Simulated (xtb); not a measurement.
**Molecular dynamics, with input and output: C$_{2}$H$_{6}$GaN (charge +1) (part 1 of 3)**

System: C$_{2}$H$_{6}$GaN, charge +1, multiplicity 2.
Method: GFN2-xTB (xtb 6.7.1).

The geometry is that of the parent species in another charge or spin state. The geometry comes from this level: PBE0-D4/def2-TZVP.

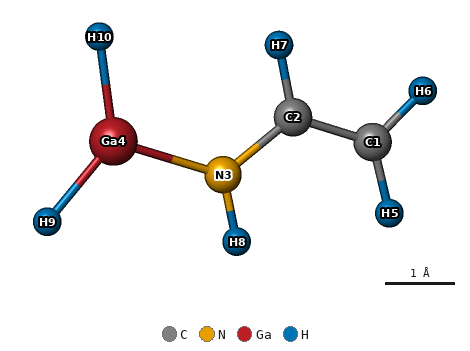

**Figure 1.** The input geometry (ball-and-stick view, seen at a tilt; atoms are numbered from 1 in the order of the input). Sticks mark near contacts. Bond lengths as drawn: C–C 1.33 Å, C–H 1.08 to 1.09 Å, C–N 1.38 Å, Ga–H 1.56 Å, Ga–N 1.83 Å and H–N 1.01 Å.

**The input (input.xyz)**
```
10

C     -1.38440000     1.42280000    -0.22510000
C     -0.56730000     0.49620000     0.27870000
N      0.35630000    -0.25390000    -0.41830000
Ga     1.48330000    -1.52980000     0.26310000
H     -1.38650000     1.67280000    -1.28090000
H     -2.07260000     1.95210000     0.41870000
H     -0.59860000     0.27700000     1.34380000
H      0.37820000    -0.04340000    -1.40630000
H      2.42340000    -2.21750000    -0.77070000
H      1.36810000    -1.77640000     1.79700000
```

**File .CHRG**
```
1
```

**File .UHF**
```
1
```

**File input.inp**
```
$md
   temp=400
   time=0.2
   step=4
   dump=8
   hmass=4
   shake=2
   nvt=false
$opt
   exact rf
$scc
   guess=sad
$end
```

Run on 1 thread of Arm Neoverse V1, 24 GiB of memory available, shared host.

Command:
```bash
xtb input.xyz --omd --acc 0.001 -I input.inp --gfn 2 -P 1 > run.log
```

**Log**
```
* xtb version 6.7.1
   ID    Z sym.   atoms
    1    6 C      1, 2
    2    7 N      3
    3   31 Ga     4
    4    1 H      5-10

           -------------------------------------------------
          |                Calculation Setup                |
           -------------------------------------------------

          program call               : xtb input.xyz --omd --acc 0.001 -I input.inp --gfn 2 -P 1
          coordinate file            : input.xyz
          omp threads                :                     1

           -------------------------------------------------
          |                 G F N 2 - x T B                 |
           -------------------------------------------------

      * Hamiltonian:
        H0-scaling (s, p, d)           1.850000    2.230000    2.230000
        zeta-weighting                 0.500000
      * Dispersion:
        s8                             2.700000
        a1                             0.520000
        a2                             5.000000
        s9                             5.000000
      * Repulsion:
        kExp                           1.500000    1.000000
        rExp                           1.000000
      * Coulomb:
        alpha                          2.000000
        third order                    shell-resolved
        anisotropic                    true
        a3                             3.000000
        a5                             4.000000
        cn-shift                       1.200000
        cn-exp                         4.000000
        max-rad                        5.000000

          ...................................................
          :                      SETUP                      :
          :.................................................:
          :  # basis functions                  28          :
          :  # atomic orbitals                  27          :
          :  # shells                           15          :
          :  # electrons                        21          :
          :  max. iterations                   250          :
          :  Hamiltonian                  GFN2-xTB          :
          :  restarted?                      false          :
          :  GBSA solvation                  false          :
          :  PC potential                    false          :
          :  electronic temp.          300.0000000     K    :
          :  accuracy                    0.0010000          :
          :  -> integral cutoff          0.5500000E+02      :
          :  -> integral neglect         0.1000000E-10      :
          :  -> SCF convergence          0.1000000E-08 Eh   :
          :  -> wf. convergence          0.1000000E-06 e    :
          :  Broyden damping             0.4000000          :
          :  net charge                          1          :
          :  unpaired electrons                  1          :
          ...................................................

 iter      E             dE          RMSdq      gap      omega  full diag
   1    -10.7972306 -0.107972E+02  0.110E+01    3.38       0.0  T
   2    -11.0109757 -0.213745E+00  0.103E+01    2.86       1.0  T
   3    -11.0691327 -0.581569E-01  0.740E+00    4.41       1.0  T
   4    -10.8892535  0.179879E+00  0.610E+00    3.24       1.0  T
   5    -11.0700883 -0.180835E+00  0.198E+00    4.78       1.0  T
   6    -11.0727455 -0.265719E-02  0.108E+00    4.87       1.0  T
   7    -11.0759894 -0.324391E-02  0.126E+00    4.89       1.0  T
   8    -11.0787990 -0.280961E-02  0.954E-01    4.90       1.0  T
   9    -11.0807354 -0.193637E-02  0.552E-01    4.90       1.0  T
  10    -11.0821933 -0.145792E-02  0.111E-01    4.90       1.0  T
  11    -11.0822316 -0.383222E-04  0.320E-02    4.90       1.0  T
  12    -11.0822337 -0.209191E-05  0.259E-02    4.90       1.2  T
  13    -11.0822355 -0.171080E-05  0.133E-02    4.90       2.4  T
  14    -11.0822363 -0.820915E-06  0.461E-03    4.90       6.9  T
  15    -11.0822364 -0.808789E-07  0.146E-03    4.90      21.6  T
  16    -11.0822364 -0.657166E-08  0.638E-04    4.90      49.6  T
  17    -11.0822364 -0.155334E-08  0.217E-04    4.90     145.8  T
  18    -11.0822364 -0.207022E-09  0.567E-05    4.90     557.9  T
  19    -11.0822364 -0.151328E-10  0.737E-07    4.90   42910.5  T
  20    -11.0822364  0.905942E-13  0.398E-06    4.90    7938.1  T
  21    -11.0822364 -0.852651E-13  0.115E-07    4.90  100000.0  T

   *** convergence criteria satisfied after 21 iterations ***

         #    Occupation            Energy/Eh            Energy/eV
      -------------------------------------------------------------
         1        2.0000           -0.8698952             -23.6711
       ...           ...                  ...                  ...
         5        2.0000           -0.7253599             -19.7380
         6        2.0000           -0.7084648             -19.2783
         7        2.0000           -0.7053332             -19.1931
         8        2.0000           -0.6545155             -17.8103
         9        2.0000           -0.6474084             -17.6169
        10        1.8274           -0.6056364             -16.4802
        11        1.1726           -0.6026578             -16.3992 (HOMO)
        12                         -0.4225842             -11.4991 (LUMO)
        13                         -0.4109240             -11.1818
        14                         -0.3493734              -9.5069
        15                         -0.2920558              -7.9472
        16                         -0.2357061              -6.4139
       ...                                ...                  ...
        27                          0.9917859              26.9879
      -------------------------------------------------------------
                  HL-Gap            0.1800736 Eh            4.9001 eV
             Fermi-level           -0.5583841 Eh          -15.1944 eV

 SCC (total)                   0 d,  0 h,  0 min,  0.006 sec
 SCC setup                      ...        0 min,  0.000 sec (  1.185%)
 Dispersion                     ...        0 min,  0.000 sec (  0.717%)
 classical contributions        ...        0 min,  0.000 sec (  0.135%)
 integral evaluation            ...        0 min,  0.001 sec ( 10.813%)
 iterations                     ...        0 min,  0.004 sec ( 67.305%)
 molecular gradient             ...        0 min,  0.001 sec ( 18.446%)
 printout                       ...        0 min,  0.000 sec (  1.196%)

         :::::::::::::::::::::::::::::::::::::::::::::::::::::
         ::                     SUMMARY                     ::
         :::::::::::::::::::::::::::::::::::::::::::::::::::::
         :: total energy             -10.929105175430 Eh    ::
         :: gradient norm              0.085726135104 Eh/a0 ::
         :: HOMO-LUMO gap              4.900052631620 eV    ::
         ::.................................................::
         :: SCC energy               -11.082238033011 Eh    ::
         :: -> isotropic ES            0.116124552420 Eh    ::
         :: -> anisotropic ES         -0.013702822175 Eh    ::
         :: -> anisotropic XC          0.009402486415 Eh    ::
         :: -> dispersion             -0.004167288831 Eh    ::
         :: repulsion energy           0.153132857581 Eh    ::
         :: add. restraining           0.000000000000 Eh    ::
         :: total charge               1.000000000000 e     ::
         :::::::::::::::::::::::::::::::::::::::::::::::::::::

      -----------------------------------------------------------
     |                   =====================                   |
     |                        A N C O P T                        |
     |                   =====================                   |
     |               Approximate Normal Coordinate               |
     |                Rational Function Optimizer                |
      -----------------------------------------------------------

          ...................................................
          :                      SETUP                      :
          :.................................................:
          :   optimization level             loose          :
          :   max. optcycles                   200          :
          :   ANC micro-cycles                  20          :
          :   degrees of freedom                24          :
          :.................................................:
          :   RF solver                   davidson          :
          :   write xtbopt.log                true          :
          :   linear?                        false          :
          :   energy convergence         0.5000000E-04 Eh   :
          :   grad. convergence          0.4000000E-02 Eh/α :
          :   maximum RF displ.          1.0000000          :
          :   Hlow (freq-cutoff)         0.1000000E-01      :
          :   Hmax (freq-cutoff)         5.0000000          :
          :   S6 in model hess.         20.0000000          :
          ...................................................

generating ANC from exact Hessian ...
Using Lindh-Hessian (1995)
 Shifting diagonal of input Hessian by    8.2614160191268847E-003
 Lowest  eigenvalues of input Hessian
    0.000000    0.000000    0.000000    0.000000    0.000000    0.000000
    0.010000    0.010413    0.014027    0.018835    0.020684    0.023221
    0.032195    0.050068    0.061815    0.066943    0.114332    0.133642
 Highest eigenvalues
    0.627729    0.936114    1.264392    1.312741    1.678283    2.050627

........................................................................
.............................. CYCLE    1 ..............................
........................................................................

 iter      E             dE          RMSdq      gap      omega  full diag
   1    -11.0822364 -0.110822E+02  0.252E-08    4.90       0.0  T
   2    -11.0822364  0.000000E+00  0.274E-07    4.90  100000.0  T
   3    -11.0822364 -0.177636E-14  0.165E-08    4.90  100000.0  T
     SCC iter.                  ...        0 min,  0.001 sec
     gradient                   ...        0 min,  0.001 sec
 * total energy  :   -10.9291052 Eh     change        0.3552714E-14 Eh
   gradient norm :     0.0857261 Eh/α   predicted     0.0000000E+00 (-100.00%)
   displ. norm   :     0.1284839 α      lambda       -0.5985184E-02
   maximum displ.:     0.0860954 α      in ANC's #12, #11, #24, ...

........................................................................
.............................. CYCLE    2 ..............................
........................................................................

 iter      E             dE          RMSdq      gap      omega  full diag
   1    -11.0765367 -0.110765E+02  0.103E+00    4.68       0.0  T
   2    -10.9221964  0.154340E+00  0.533E+00    4.38       1.0  T
   3    -11.0753667 -0.153170E+00  0.103E+00    4.67       1.0  T
   4    -11.0761997 -0.833001E-03  0.926E-01    4.68       1.0  T
   5    -11.0767506 -0.550901E-03  0.808E-01    4.68       1.0  T
   6    -11.0771314 -0.380719E-03  0.751E-01    4.68       1.0  T
   7    -11.0767924  0.338928E-03  0.807E-01    4.68       1.0  T
   8    -11.0612258  0.155666E-01  0.198E+00    4.69       1.0  T
   9    -11.0777004 -0.164746E-01  0.663E-01    4.68       1.0  T
  10    -11.0792126 -0.151222E-02  0.305E-01    4.69       1.0  T
  11    -11.0795746 -0.362054E-03  0.111E-01    4.69       1.0  T
  12    -11.0796234 -0.487853E-04  0.416E-02    4.69       1.0  T
  13    -11.0796306 -0.715765E-05  0.130E-02    4.69       2.4  T
  14    -11.0796313 -0.760377E-06  0.227E-03    4.69      13.9  T
  15    -11.0796314 -0.238562E-07  0.488E-05    4.69     647.4  T
  16    -11.0796314  0.108018E-09  0.161E-04    4.69     196.2  T
  17    -11.0796314 -0.112051E-09  0.383E-05    4.69     825.4  T
  18    -11.0796314 -0.645706E-11  0.752E-06    4.69    4207.1  T
  19    -11.0796314  0.834888E-13  0.884E-06    4.69    3578.4  T
  20    -11.0796314 -0.351719E-12  0.116E-06    4.69   27330.0  T
  21    -11.0796314  0.532907E-14  0.410E-07    4.69   77187.5  T
  22    -11.0796314 -0.532907E-14  0.204E-08    4.69  100000.0  T
     SCC iter.                  ...        0 min,  0.004 sec
     gradient                   ...        0 min,  0.001 sec
 * total energy  :   -10.9336791 Eh     change       -0.4573956E-02 Eh
   gradient norm :     0.0482779 Eh/α   predicted    -0.3041994E-02 ( -33.49%)
   displ. norm   :     0.1568053 α      lambda       -0.4524821E-02
   maximum displ.:     0.1054882 α      in ANC's #12, #24, #17, ...

........................................................................
.............................. CYCLE    3 ..............................
........................................................................
```

The xtb run behind this (10 atoms in its input) took 0.29 s (wall time) on one thread of Arm Neoverse V1. The machine was shared with other jobs, which can slow a run.
